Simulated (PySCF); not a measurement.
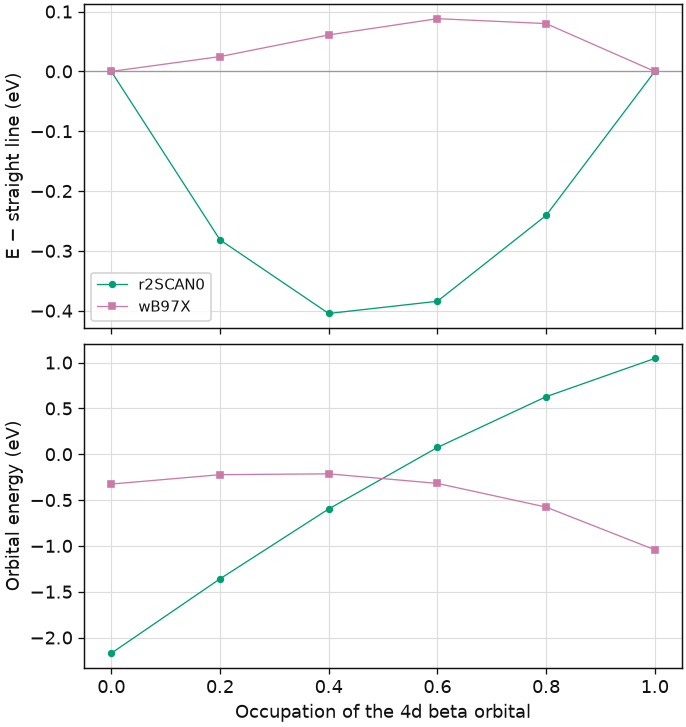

One 4d beta orbital of Tc⁻ ([Kr] 4d⁶ 5s²) is emptied in steps. The plot gives the energy less the straight line between the integer ends; the lower panel gives the orbital energy. PySCF, aug-cc-pVDZ-PP with a 28-electron core potential, unrestricted single determinants, no spin-orbit coupling.

Q: What do the curves say about each method?

A: r2SCAN0: convex (delocalisation error), largest departure −0.40 eV, removal energy 0.3553 eV, orbital energy from 1.05 eV when full to −2.17 eV when empty; wB97X: concave (localisation error), largest departure 0.088 eV, removal energy 0.3906 eV, orbital energy from −1.04 eV when full to −0.325 eV when empty. The measured removal energy is 0.5500 eV. The exact energy is a straight line between whole electron numbers.

Of two timed runs behind this, the shorter needed 8.1 s of wall time and the longer 16 s, on one thread of Arm Neoverse N1. The hosts were shared with other jobs.
